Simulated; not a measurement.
# C₂H₅Cd: geometry relaxation

C₂H₅Cd, multiplicity 2, computed with r2SCAN/def2-SVP, UKS, core potentials def2-SVP.

Figures and captions count atoms from 1; the log counts them from 0 in places.

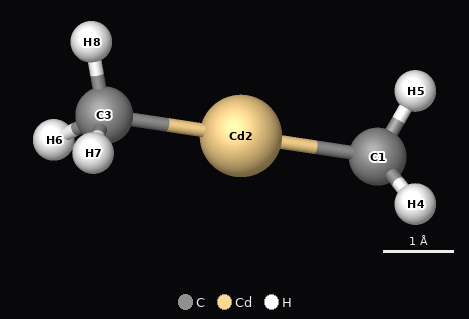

Fig. 1: The starting structure (ball-and-stick view, seen at a tilt; atoms are numbered from 1 in the order of the input). Sticks mark near contacts. Bond lengths as drawn: C–Cd 2.11 Å and C–H 1.09 Å.

### Input
```yaml
crystal:
  periodic: [false, false, false]
  atoms:
    - {symbol: C, position_ang: [-1.073300, 1.398600, -1.165600]}
    - {symbol: Cd, position_ang: [0.000000, 0.000000, -0.000000]}
    - {symbol: C, position_ang: [1.073300, -1.398600, 1.165600]}
    - {symbol: H, position_ang: [-0.451400, 1.779800, -1.978200]}
    - {symbol: H, position_ang: [-1.393600, 2.244300, -0.553500]}
    - {symbol: H, position_ang: [0.598900, -2.381200, 1.121000]}
    - {symbol: H, position_ang: [2.098300, -1.496100, 0.802100]}
    - {symbol: H, position_ang: [1.108700, -1.082200, 2.210200]}
basis:
  gaussian: {orbitals: def2-SVP}
relax: {}
hamiltonian: {xc: r2scan}
magnetization: {spin_polarized: true, initial_magnetization: 1}
```

Run on 1 thread of Arm Neoverse V2, 24 GiB of memory available, shared host.

Command:
```bash
dft run molecule.yaml --threads 1 --pin off --max-ram 3480MiB --events-out events.jsonl --progress --plain --runs-dir runs
```

### The program's output
```
The last accepted step is kept in runs//last_step.txt (removed where the run ends without a failure and the disk answers)
Functional definition: r2SCAN
  name "r2SCAN"
  parameter k0 = 0.174
  parameter k1 = 0.065
  parameter a1 = 4.9479
  exchange = r2scan_x(k0 = k0, k1 = k1, a1 = a1)
  correlation = r2scan_c
914 factors; their error is unknown
mean field evaluation 1: about -6703.3807 eV, gradient 4.8e1 eV
mean field evaluation 2: about -6686.0716 eV, gradient 6.8e1 eV
mean field evaluation 4: about -6715.4871 eV, gradient 5.6e0 eV
mean field evaluation 8: about -6715.6596 eV, gradient 1.8e-1 eV
mean field evaluation 16: about -6715.6372 eV, gradient 2.2e-4 eV
mean field -6715.63721631 eV, -246.7951156770 hartree, gradient 5.2e-5 eV, S^2 0.756025; 0 other end points of the search recorded, 0 dependent functions left out
the calculation of the forces begins
reference -6715.63723271 eV, -246.7951162795 hartree; 19, 18 occupied and 65, 66 virtual orbitals, 914 factors
relax step   1: F+E_penalty+E_count = -6715.63721631 eV  Δ(F+E_penalty+E_count) = +0.000e0 eV  max|allowed force component| = 1.259e0 eV/Å  Δτ_max = 0.0000 Å  (32 SCF iters, accepted)
these checks for a lower state are left out or cut short: starts, cluster_reference, orbital_swaps, neighbouring_geometries, increment
914 factors; their error is unknown
mean field -6715.80699073 eV, -246.8013547718 hartree, gradient 2.4e-5 eV, S^2 0.757395; 0 other end points of the search recorded, 0 dependent functions left out
the calculation of the forces begins
reference -6715.80700733 eV, -246.8013553818 hartree; 19, 18 occupied and 65, 66 virtual orbitals, 914 factors
relax step   2: F+E_penalty+E_count = -6715.80699073 eV  Δ(F+E_penalty+E_count) = -1.698e-1 eV  max|allowed force component| = 1.907e0 eV/Å  Δτ_max = 0.1991 Å  (40 SCF iters, accepted)
these checks for a lower state are left out or cut short: starts, cluster_reference, orbital_swaps, neighbouring_geometries, increment
914 factors; their error is unknown
mean field evaluation 32: about -6715.9252 eV, gradient 1.8e-5 eV
mean field -6715.92516628 eV, -246.8056976432 hartree, gradient 2.1e-5 eV, S^2 0.757215; 0 other end points of the search recorded, 0 dependent functions left out
the calculation of the forces begins
reference -6715.92518286 eV, -246.8056982525 hartree; 19, 18 occupied and 65, 66 virtual orbitals, 914 factors
relax step   3: F+E_penalty+E_count = -6715.92516628 eV  Δ(F+E_penalty+E_count) = -1.182e-1 eV  max|allowed force component| = 6.547e-1 eV/Å  Δτ_max = 0.0963 Å  (34 SCF iters, accepted)
these checks for a lower state are left out or cut short: starts, cluster_reference, orbital_swaps, neighbouring_geometries, increment
914 factors; their error is unknown
mean field -6715.94779736 eV, -246.8065293202 hartree, gradient 1.8e-5 eV, S^2 0.757028; 0 other end points of the search recorded, 0 dependent functions left out
the calculation of the forces begins
reference -6715.94781389 eV, -246.8065299277 hartree; 19, 18 occupied and 65, 66 virtual orbitals, 914 factors
relax step   4: F+E_penalty+E_count = -6715.94779736 eV  Δ(F+E_penalty+E_count) = -2.263e-2 eV  max|allowed force component| = 5.659e-2 eV/Å  Δτ_max = 0.0846 Å  (33 SCF iters, accepted)
these checks for a lower state are left out or cut short: starts, cluster_reference, orbital_swaps, neighbouring_geometries, increment
914 factors; their error is unknown
mean field -6715.94786645 eV, -246.8065318591 hartree, gradient 1.7e-5 eV, S^2 0.756968; 0 other end points of the search recorded, 0 dependent functions left out
the calculation of the forces begins
reference -6715.94788298 eV, -246.8065324664 hartree; 19, 18 occupied and 65, 66 virtual orbitals, 914 factors
relax step   5: F+E_penalty+E_count = -6715.94786645 eV  Δ(F+E_penalty+E_count) = -6.909e-5 eV  max|allowed force component| = 6.580e-2 eV/Å  Δτ_max = 0.0069 Å  (36 SCF iters, accepted)
these checks for a lower state are left out or cut short: starts, cluster_reference, orbital_swaps, neighbouring_geometries, increment
914 factors; their error is unknown
mean field -6715.94821083 eV, -246.8065445147 hartree, gradient 1.8e-5 eV, S^2 0.756989; 0 other end points of the search recorded, 0 dependent functions left out
the calculation of the forces begins
reference -6715.94822736 eV, -246.8065451221 hartree; 19, 18 occupied and 65, 66 virtual orbitals, 914 factors
relax step   6: F+E_penalty+E_count = -6715.94821083 eV  Δ(F+E_penalty+E_count) = -3.444e-4 eV  max|allowed force component| = 3.315e-3 eV/Å  Δτ_max = 0.0061 Å  (36 SCF iters, accepted)
914 factors; their error is unknown
mean field evaluation 64: about -6715.9481 eV, gradient 1.3e-1 eV
```

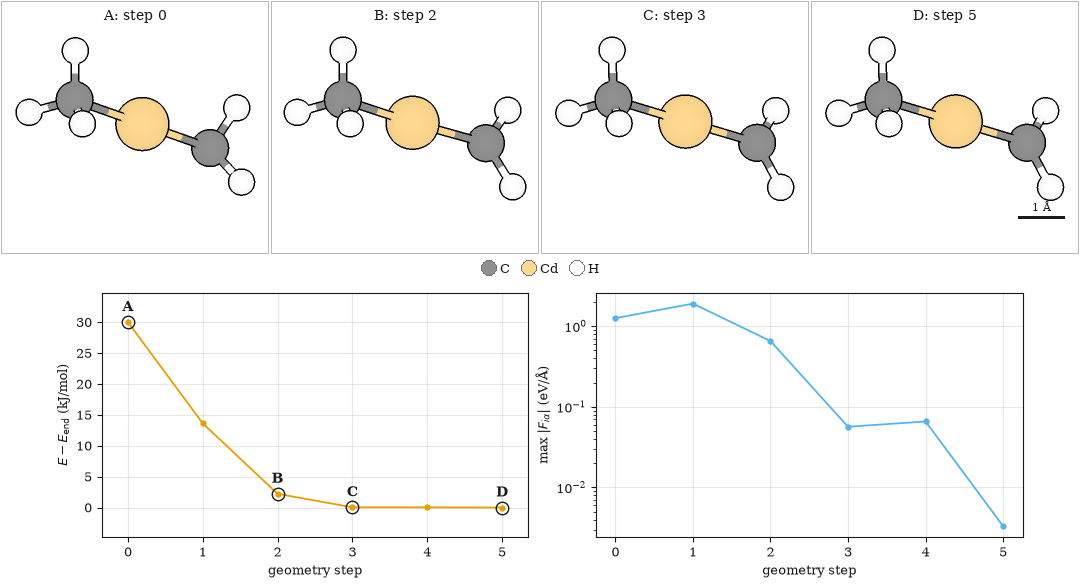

Fig. 2: Frames of the relaxation (ball-and-stick view, seen at a tilt) above the curves, on which the letters mark them (the first geometry is step 0 here and step 1 in the log).

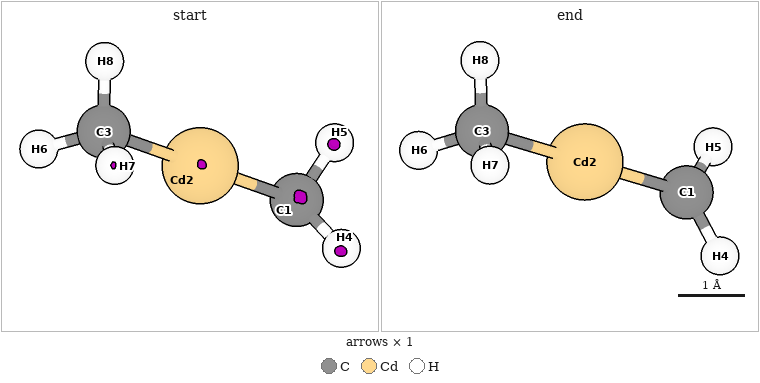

Fig. 3: Before (left) and after (right) the relaxation, at one scale (ball-and-stick view, seen at a tilt). The pink arrows give the displacements, at true length. The largest move after the best rigid fit is that of C1, 0.31 Å. Largest moves by element: C 0.31 Å, H 0.22 Å, Cd 0.15 Å. Distances before and after: C1–Cd2 2.113 → 2.078 Å, Cd2–C3 2.113 → 2.105 Å, C1–H4 1.092 → 1.099 Å. Among the angles that change: Cd2–C1–H4 110.6° → 123.8°, H4–C1–H5 108.3° → 112.4°. The energy falls by 30.0 kJ/mol in 5 geometry steps. The largest force component goes from 1.3 to 0.0033 eV/Å. (Atoms are counted from 1 in the order of the input.)

```
mean field -6715.94821083 eV, -246.8065445147 hartree, gradient 1.9e-5 eV, S^2 0.756989; 1 other end points of the search recorded, 0 dependent functions left out
the calculation of the forces begins
reference -6715.94822736 eV, -246.8065451221 hartree; 19, 18 occupied and 65, 66 virtual orbitals, 914 factors
Total energy: -6715.94822736 eV, -246.8065451221 hartree
Atom 0 at    -0.826824     1.551658    -1.052500 Å, force    -0.000305     0.000724    -0.000347 eV/Å
Atom 1 at     0.121706     0.072861     0.056653 Å, force    -0.001189     0.000949    -0.001268 eV/Å
Atom 2 at     1.083945    -1.424193     1.180878 Å, force     0.000626    -0.002894     0.001338 eV/Å
Atom 3 at    -0.619633     1.747155    -2.114206 Å, force     0.001709    -0.000977    -0.002845 eV/Å
Atom 4 at    -1.591788     2.226776    -0.643340 Å, force    -0.001969     0.000869     0.002688 eV/Å
Atom 5 at     0.555129    -2.386577     1.093381 Å, force    -0.002020     0.000118    -0.001387 eV/Å
Atom 6 at     2.118850    -1.571727     0.833037 Å, force    -0.000098     0.001368     0.003315 eV/Å
Atom 7 at     1.119516    -1.151352     2.247697 Å, force     0.003245    -0.000157    -0.001495 eV/Å
Dipole moment:     0.007909    -0.012406     0.009277 e Å
```

### Trajectory as extended XYZ (Å, eV, eV/Å), 6 frames, from step=1 to step=6
```
8
Properties=species:S:1:pos:R:3:forces:R:3 step=1 energy=-6715.63722
C    -1.0733    1.3986   -1.1656    1.2589  -0.1700   0.8890
Cd    0.0000    0.0000    0.0000   -0.4112  -0.2762  -0.1814
C     1.0733   -1.3986    1.1656   -0.1161   0.3053  -0.1725
H    -0.4514    1.7798   -1.9782   -0.2254   0.0743  -0.6952
H    -1.3936    2.2443   -0.5535   -0.6721   0.2937  -0.0195
H     0.5989   -2.3812    1.1210   -0.1664  -0.2770  -0.0356
H     2.0983   -1.4961    0.8021    0.3096  -0.0352  -0.0929
H     1.1087   -1.0822    2.2102    0.0227   0.0851   0.3081
8
Properties=species:S:1:pos:R:3:forces:R:3 step=2 energy=-6715.80699
C    -0.9057    1.4515   -1.0720   -0.2187   1.9066  -0.7661
Cd    0.0078   -0.0643    0.0262    0.0167   0.3660  -0.1081
C     1.0910   -1.4269    1.1865   -0.1857  -0.1005  -0.0897
H    -0.5489    1.8302   -2.0981   -0.3815  -0.7581   1.1471
H    -1.5245    2.3111   -0.6228    0.6058  -1.2448  -0.3458
H     0.5999   -2.4079    1.1299    0.0669  -0.1496   0.0917
H     2.1201   -1.5236    0.8159    0.0864  -0.0237  -0.0213
H     1.1213   -1.1055    2.2361    0.0100   0.0040   0.0923
8
Properties=species:S:1:pos:R:3:forces:R:3 step=3 energy=-6715.92517
C    -0.8471    1.5266   -1.0578   -0.2739   0.6547  -0.3944
Cd    0.0585    0.0050    0.0371    0.0756   0.0986   0.0176
C     1.0850   -1.4368    1.1857   -0.1468   0.0090  -0.1003
H    -0.5971    1.7932   -2.1150   -0.0719  -0.2684   0.5292
H    -1.5702    2.2729   -0.6435    0.3473  -0.4751  -0.1048
H     0.5946   -2.4207    1.1308    0.0005  -0.0221   0.0065
H     2.1176   -1.5469    0.8231    0.0530  -0.0059  -0.0026
H     1.1195   -1.1288    2.2411    0.0163   0.0093   0.0487
8
Properties=species:S:1:pos:R:3:forces:R:3 step=4 energy=-6715.94780
C    -0.8301    1.5519   -1.0548    0.0006  -0.0037   0.0013
Cd    0.1147    0.0659    0.0543   -0.0035   0.0506  -0.0181
C     1.0838   -1.4247    1.1809    0.0163  -0.0153   0.0152
H    -0.6159    1.7499   -2.1164   -0.0241  -0.0012   0.0566
H    -1.5914    2.2310   -0.6408    0.0375  -0.0316  -0.0368
H     0.5563   -2.3881    1.0947    0.0110   0.0005   0.0073
H     2.1201   -1.5702    0.8360   -0.0135  -0.0024  -0.0212
H     1.1234   -1.1512    2.2476   -0.0244   0.0031  -0.0041
8
Properties=species:S:1:pos:R:3:forces:R:3 step=5 energy=-6715.94787
C    -0.8274    1.5498   -1.0523   -0.0426   0.0658  -0.0498
Cd    0.1165    0.0725    0.0534    0.0569  -0.0645   0.0591
C     1.0833   -1.4230    1.1801   -0.0024   0.0018  -0.0027
H    -0.6163    1.7463   -2.1142   -0.0176   0.0021   0.0361
H    -1.5906    2.2269   -0.6402    0.0238  -0.0183  -0.0266
H     0.5549   -2.3860    1.0931    0.0051   0.0051   0.0018
H     2.1191   -1.5707    0.8343   -0.0102   0.0031  -0.0113
H     1.1213   -1.1511    2.2473   -0.0130   0.0049  -0.0067
8
Properties=species:S:1:pos:R:3:forces:R:3 step=6 energy=-6715.94821
C    -0.8268    1.5517   -1.0525   -0.0003   0.0007  -0.0003
Cd    0.1217    0.0729    0.0567   -0.0012   0.0009  -0.0013
C     1.0839   -1.4242    1.1809    0.0006  -0.0029   0.0013
H    -0.6196    1.7472   -2.1142    0.0017  -0.0010  -0.0028
H    -1.5918    2.2268   -0.6433   -0.0020   0.0009   0.0027
H     0.5551   -2.3866    1.0934   -0.0020   0.0001  -0.0014
H     2.1189   -1.5717    0.8330   -0.0001   0.0014   0.0033
H     1.1195   -1.1514    2.2477    0.0032  -0.0002  -0.0015
```

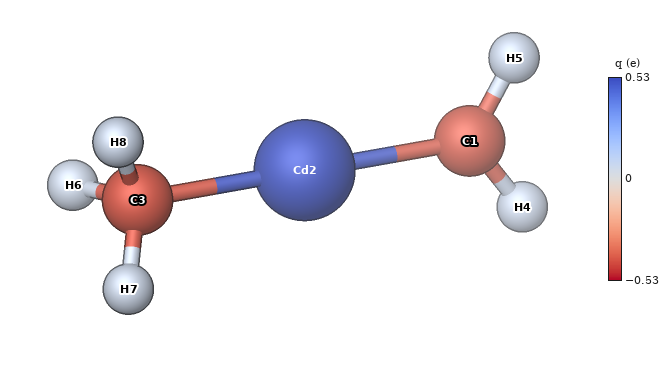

Fig. 4: Mulliken charges, as the colour of each atom (ball-and-stick view, seen at a tilt; atoms are numbered from 1 in the order of the input). By element: C −0.41, Cd +0.51 and H +0.06 to +0.07 e.

### Key numbers

| quantity | value |
| --- | --- |
| outcome | converged |
| total energy | −246.806545 hartree |
| basis functions | 84 |
| largest force | 0.004 eV/Å |
| ⟨S²⟩ | 0.757 |
| SCF solution under orbital rotations | stable |
| dipole moment | 0.08 D |
| wall time | 49 s |
| peak memory | 0.19 GiB |
